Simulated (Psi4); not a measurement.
Single-point calculation, with input and output: CCl2NSi

- system: CCl2NSi, multiplicity 4, SMILES N#C[Si](Cl)Cl
- method: DSD-PBEP86/def2-SVP, UKS (Psi4 1.11)

The geometry is that of the parent species in another charge or spin state. The geometry comes from this level: PBE0-D4/def2-TZVP.

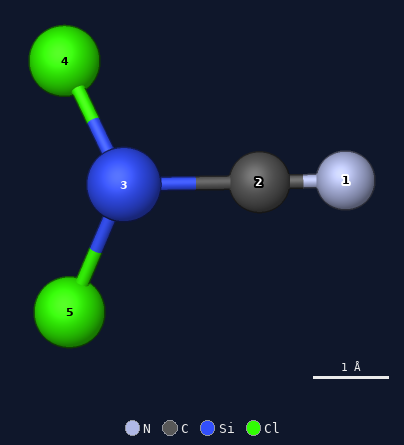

*The input geometry (ball-and-stick view, seen at a tilt; atoms are numbered from 1 in the order of the input).*

Bond lengths as drawn: Cl–Si 2.03 Å, C–N 1.15 Å and C–Si 1.84 Å.

## The input (ccl2nsi.py)
```python
import psi4

psi4.set_memory(2200000000)
psi4.set_num_threads(1)
psi4.core.set_output_file('ccl2nsi.out', False)

m = psi4.geometry("""
0 4
N      2.27069491    -2.49689513     2.82230597
C      1.28463582    -1.34359527     1.25780171
Si    -0.03741658     0.34411913    -1.47360843
Cl    -3.69044615    -0.75078819    -1.88575770
Cl     0.26664036     4.10788665    -0.79897621
units bohr
symmetry c1
""")

options = {'reference': 'uks', 'puream': True, 'e_convergence': 1e-09, 'd_convergence': 1e-08, 'scf_type': 'pk', 'dft_radial_points': 99, 'dft_spherical_points': 590, 'num_frozen_docc': 17, 'maxiter': 100}
psi4.set_options(options)

e_tot, wfn = psi4.energy("dsd-pbep86/def2-SVP", return_wfn=True)
print(f'total energy {e_tot:.8f} hartree = {e_tot * 27.211386:.5f} eV')
for k, v in sorted(psi4.core.scalar_variables().items()):
    print(f'{k:45s} {v:18.10f}')
```

Command:
```bash
python ccl2nsi.py
```

## The program's output
```
=> Loading Basis Set <=

    Name: DEF2-SVP
    Role: ORBITAL
    Keyword: BASIS

         ---------------------------------------------------------
                                   SCF
                              UKS Reference
                        1 Threads,   2098 MiB Core
         ---------------------------------------------------------

  ==> Geometry <==

    Molecular point group: c1
    Full point group: C1

    Geometry (in Bohr), charge = 0, multiplicity = 4:

       Center              X                  Y                   Z               Mass
    ------------   -----------------  -----------------  -----------------  -----------------
         N            2.864322930708    -3.109672182527     3.471886422676    14.003074004430
         C            1.878263840708    -1.956372322527     1.907382162676    12.000000000000
         SI           0.556211440708    -0.268657922527    -0.824027977324    27.976926534650
         CL          -3.096818129292    -1.363565242527    -1.236177247324    34.968852682000
         CL           0.860268380708     3.495109597473    -0.149395757324    34.968852682000

  Running in c1 symmetry.

  Rotational constants: A =      0.08061  B =      0.07707  C =      0.04155 [cm^-1]
  Rotational constants: A =   2416.69967  B =   2310.36912  C =   1245.73887 [MHz]
  Nuclear repulsion =  295.386725426403871

  Charge       = 0
  Multiplicity = 4
  Electrons    = 61
  Nalpha       = 32
  Nbeta        = 29

  ==> Algorithm <==

  SCF Algorithm Type is PK.
  DIIS enabled.
  MOM disabled.
  Fractional occupation disabled.
  Guess Type is SAD.
  Energy threshold   = 1.00e-09
  Density threshold  = 1.00e-08
  Integral threshold = 1.00e-12

  ==> Primary Basis <==

  Basis Set: DEF2-SVP
    Blend: DEF2-SVP
    Number of shells: 36
    Number of basis functions: 82
    Number of Cartesian functions: 87
    Spherical Harmonics?: true
    Max angular momentum: 2

  ==> DFT Potential <==

   => LibXC <=

    Version 7.1.2

   => Composite Functional: DSD-PBEP86 <=

    DSD-PBEP86 SCS Double Hybrid XC Functional (not dispersion corrected)

    Deriv               =              1
    GGA                 =           TRUE
    Meta                =          FALSE

    Exchange Hybrid     =           TRUE
    MP2 Hybrid          =           TRUE

   => Exchange Functionals <=

    0.2800     XC_GGA_X_PBE

   => Exact (HF) Exchange <=

    0.7200               HF

   => Correlation Functionals <=

    0.4400     XC_GGA_C_P86

   => MP2 Correlation <=

    MP2 SCS Hybrid      =           TRUE
    MP2 OS Alpha        =       0.510000
    MP2 SS Alpha        =       0.360000

   => LibXC Density Thresholds  <==

    XC_GGA_C_P86:  1.00E-15
    XC_GGA_X_PBE:  1.00E-15

   => Molecular Quadrature <=

    Radial Scheme          =       TREUTLER
    Pruning Scheme         =           NONE
    Nuclear Scheme         =       TREUTLER

    Blocking Scheme        =         OCTREE
    BS radius alpha        =              1
    Pruning alpha          =              1
    Radial Points          =             99
    Spherical Points       =            590
    Total Points           =         273262
    Total Blocks           =           2068
    Max Points             =            256
    Max Functions          =             75
    Weights Tolerance      =       1.00E-15

  ==> Integral Setup <==

  Using in-core PK algorithm.
   Calculation information:
      Number of atoms:                   5
      Number of AO shells:              36
      Number of primitives:             78
      Number of atomic orbitals:        87
      Number of basis functions:        82

      Integral cutoff                 1.00e-12
      Number of threads:                 1

  Performing in-core PK
  Using 11583812 doubles for integral storage.
  We computed 176262 shell quartets total.
  Whereas there are 222111 unique shell quartets.

  ==> DiskJK: Disk-Based J/K Matrices <==

    J tasked:                  Yes
    K tasked:                  Yes
    wK tasked:                  No
    Memory [MiB]:             1112
    Schwarz Cutoff:          1E-12

  Cached 100.0% of DFT collocation blocks in 0.450 [GiB].

  Minimum eigenvalue in the overlap matrix is 4.0829369614E-03.
  Reciprocal condition number of the overlap matrix is 1.0492221255E-03.
    Using symmetric orthogonalization.

  ==> Pre-Iterations <==

  SCF Guess: Superposition of Atomic Densities via on-the-fly atomic UHF (no occupation information).

   -------------------------
    Irrep   Nso     Nmo
   -------------------------
     A         82      82
   -------------------------
    Total      82      82
   -------------------------

  ==> Iterations <==

                        Total Energy        Delta E     RMS |[F,P]|

   @UKS iter SAD: -1300.21647347113048   -1.30022e+03   0.00000e+00
   @UKS iter   1: -1300.20253309660347    1.39404e-02   8.05317e-03 DIIS/ADIIS
   @UKS iter   2: -1297.95803082786392    2.24450e+00   2.06589e-02 DIIS/ADIIS
   @UKS iter   3: -1300.58183751105662   -2.62381e+00   3.45764e-03 DIIS/ADIIS
   @UKS iter   4: -1300.63481013206524   -5.29726e-02   1.72880e-03 DIIS/ADIIS
   @UKS iter   5: -1300.64926824217173   -1.44581e-02   9.68851e-04 DIIS/ADIIS
   @UKS iter   6: -1300.65731625522540   -8.04801e-03   2.06221e-04 DIIS/ADIIS
   @UKS iter   7: -1300.65800073442551   -6.84479e-04   1.00417e-04 DIIS/ADIIS
   @UKS iter   8: -1300.65813268224611   -1.31948e-04   4.20976e-05 DIIS
   @UKS iter   9: -1300.65815514327801   -2.24610e-05   1.68334e-05 DIIS
   @UKS iter  10: -1300.65815848900525   -3.34573e-06   6.63497e-06 DIIS
   @UKS iter  11: -1300.65815913597635   -6.46971e-07   2.43749e-06 DIIS
   @UKS iter  12: -1300.65815925299421   -1.17018e-07   1.43583e-06 DIIS
   @UKS iter  13: -1300.65815931201337   -5.90192e-08   8.82049e-07 DIIS
   @UKS iter  14: -1300.65815934571810   -3.37047e-08   3.63480e-07 DIIS
   @UKS iter  15: -1300.65815936067588   -1.49578e-08   1.15784e-07 DIIS
   @UKS iter  16: -1300.65815936101944   -3.43562e-10   3.11212e-08 DIIS
   @UKS iter  17: -1300.65815936103832   -1.88720e-11   1.15046e-08 DIIS
   @UKS iter  18: -1300.65815936104013   -1.81899e-12   5.86874e-09 DIIS
  Energy and wave function converged.

  ==> Post-Iterations <==

   Electrons on quadrature grid:
      Nalpha   =   32.0000006527 ; deviation = 6.527e-07
      Nbeta    =   29.0000006980 ; deviation = 6.980e-07
      Ntotal   =   61.0000013508 ; deviation = 1.351e-06

   @Spin Contamination Metric:   1.415040043E-02
   @S^2 Expected:                3.750000000E+00
   @S^2 Observed:                3.764150400E+00
   @S   Expected:                1.500000000E+00
   @S   Observed:                1.500000000E+00

    Orbital Energies [Eh]
    ---------------------

    Alpha Occupied:

       1A   -103.665241     2A   -103.665184     3A    -67.946809
       4A    -15.195592     5A    -10.948945     6A    -10.203607
       7A    -10.203600     8A     -7.776059     9A     -7.776055
      10A     -7.771423    11A     -7.771416    12A     -7.770830
      13A     -7.770827    14A     -5.948116    15A     -4.145111
      16A     -4.140348    17A     -4.138641    18A     -1.223640
      19A     -1.057313    20A     -1.029055    21A     -0.769101
      22A     -0.628534    23A     -0.609606    24A     -0.554536
      25A     -0.535652    26A     -0.529245    27A     -0.487394
      28A     -0.460993    29A     -0.455953    30A     -0.438725
      31A     -0.339483    32A     -0.251352

    Alpha Virtual:

      33A      0.030683    34A      0.125981    35A      0.130373
      36A      0.136162    37A      0.184316    38A      0.301764
      39A      0.399087    40A      0.438949    41A      0.475792
      42A      0.477376    43A      0.552669    44A      0.588275
      45A      0.593191    46A      0.636775    47A      0.650844
      48A      0.691285    49A      0.713706    50A      0.750206
      51A      0.779760    52A      0.811338    53A      0.889629
      54A      0.901045    55A      0.908914    56A      0.910440
      57A      0.932168    58A      0.937826    59A      0.955718
      60A      0.969355    61A      1.006507    62A      1.008916
      63A      1.064782    64A      1.108488    65A      1.110968
      66A      1.116781    67A      1.136683    68A      1.166398
      69A      1.227111    70A      1.320634    71A      1.511165
      72A      1.522131    73A      1.706522    74A      1.707041
      75A      1.793794    76A      1.843569    77A      2.365361
      78A      2.366725    79A      2.796935    80A      3.008435
      81A      3.050985    82A      3.517405

    Beta Occupied:

       1A   -103.663635     2A   -103.663579     3A    -67.941402
       4A    -15.165375     5A    -10.930864     6A    -10.201890
       7A    -10.201884     8A     -7.772699     9A     -7.772698
      10A     -7.769271    11A     -7.769270    12A     -7.768689
      13A     -7.768689    14A     -5.939505    15A     -4.135604
      16A     -4.135482    17A     -4.129118    18A     -1.115051
      19A     -1.044500    20A     -1.017118    21A     -0.702710
      22A     -0.567699    23A     -0.519970    24A     -0.509881
      25A     -0.489412    26A     -0.464716    27A     -0.446650
      28A     -0.442968    29A     -0.434119

    Beta Virtual:

      30A     -0.122939    31A     -0.048404    32A      0.069902
      33A      0.109382    34A      0.153586    35A      0.170674
      36A      0.201967    37A      0.254106    38A      0.321584
      39A      0.409110    40A      0.472664    41A      0.517376
      42A      0.543058    43A      0.586959    44A      0.617440
      45A      0.625755    46A      0.671807    47A      0.688169
      48A      0.726972    49A      0.736009    50A      0.772424
      51A      0.795598    52A      0.825715    53A      0.907527
      54A      0.915844    55A      0.917958    56A      0.922031
      57A      0.949530    58A      0.973648    59A      0.978844
      60A      0.989324    61A      1.023503    62A      1.061169
      63A      1.087792    64A      1.119363    65A      1.132523
      66A      1.134073    67A      1.154685    68A      1.178080
      69A      1.238143    70A      1.351090    71A      1.518201
      72A      1.528528    73A      1.787686    74A      1.789754
      75A      1.861425    76A      1.898246    77A      2.468762
      78A      2.471553    79A      2.836723    80A      3.067876
      81A      3.094049    82A      3.543887

    Final Occupation by Irrep:
              A
    DOCC [    29 ]
    SOCC [     3 ]
    NA   [    32 ]
    NB   [    29 ]

  @UKS Final Energy: -1300.65815936104013

   => Energetics <=

    Nuclear Repulsion Energy =            295.3867254264038706
    One-Electron Energy =               -2383.3245552600478732
    Two-Electron Energy =                 812.7353693439698645
    DFT Exchange-Correlation Energy =     -25.4556988713658754
    Empirical Dispersion Energy =           0.0000000000000000
    VV10 Nonlocal Energy =                  0.0000000000000000
    Total Energy =                      -1300.6581593610401342

  UHF NO Occupations:
  HONO-2 :   30  A 1.0000000
  HONO-1 :   31  A 1.0000000
  HONO-0 :   32  A 1.0000000
  LUNO+0 :   33  A 0.0026468
  LUNO+1 :   34  A 0.0020706
  LUNO+2 :   35  A 0.0011569
  LUNO+3 :   36  A 0.0007308

Computation Completed

Properties will be evaluated at   0.000000,   0.000000,   0.000000 [a0]

Properties computed using the SCF density matrix

 Multipole Moments:

 ------------------------------------------------------------------------------------
     Multipole            Electronic (a.u.)      Nuclear  (a.u.)        Total (a.u.)
 ------------------------------------------------------------------------------------

 L = 1.  Multiply by 2.5417464519 to convert [e a0] to [Debye]
 Dipole X            :         -1.0705999            1.0854580            0.0148581
 Dipole Y            :          1.1377779           -1.0308961            0.1068819
 Dipole Z            :         -1.1881314            0.6563652           -0.5317662
 Magnitude           :                                                    0.5426047

 ------------------------------------------------------------------------------------

	total time  =         11 seconds =       0.18 minutes

   => Loading Basis Set <=

    Name: (DEF2-SVP AUX)
    Role: RIFIT
    Keyword: DF_BASIS_MP2

	 --------------------------------------------------------
	                          DF-MP2
	      2nd-Order Density-Fitted Moller-Plesset Theory
	              UMP2 Wavefunction,   1 Threads

	 --------------------------------------------------------

	 --------------------------------------------------------
	                 NBF =    82, NAUX =   282
	 --------------------------------------------------------
	   CLASS    FOCC     OCC    AOCC    AVIR     VIR    FVIR
	   ALPHA      17      32      15      50      50       0
	    BETA      17      29      12      53      53       0
	 --------------------------------------------------------

	-----------------------------------------------------------
	 ==================> DF-MP2 Energies <====================
	-----------------------------------------------------------
	 Reference Energy          =   -1300.6581593610401342 [Eh]
	 Singles Energy            =      -0.0000000000000000 [Eh]
	 Same-Spin Energy          =      -0.1651118497445880 [Eh]
	 Opposite-Spin Energy      =      -0.4435346362228032 [Eh]
	 Correlation Energy        =      -0.6086464859673912 [Eh]
	 Total Energy              =   -1301.2668058470076176 [Eh]
	-----------------------------------------------------------
	 ================> DF-SCS-MP2 Energies <==================
	-----------------------------------------------------------
	 SCS Same-Spin Scale       =       0.3600000000000000 [-]
	 SCS Opposite-Spin Scale   =       0.5100000000000000 [-]
	 SCS Same-Spin Energy      =      -0.0594402659080517 [Eh]
	 SCS Opposite-Spin Energy  =      -0.2262026644736296 [Eh]
	 SCS Correlation Energy    =      -0.5872788467155599 [Eh]
	 SCS Total Energy          =   -1301.2454382077557966 [Eh]
	-----------------------------------------------------------

    DSD-PBEP86 Energy Summary
    -------------------------
    DFT Reference Energy                  = -1300.6581593610401342
    Scaled MP2 Correlation                =    -0.2856429303816813
    @Final double-hybrid DFT total energy = -1300.9438022914218891

	total time  =          0 seconds =       0.00 minutes
```

## Summary

- outcome: converged
- total energy: −1300.943802 hartree
- SCF energy: −1300.658159 hartree
- basis functions: 82
- ⟨S²⟩: 3.764
- hardware: 1 thread of Intel Xeon (Emerald Rapids), 192 GiB of memory available, shared host
- wall time: 12 s
- peak memory: 0.76 GiB
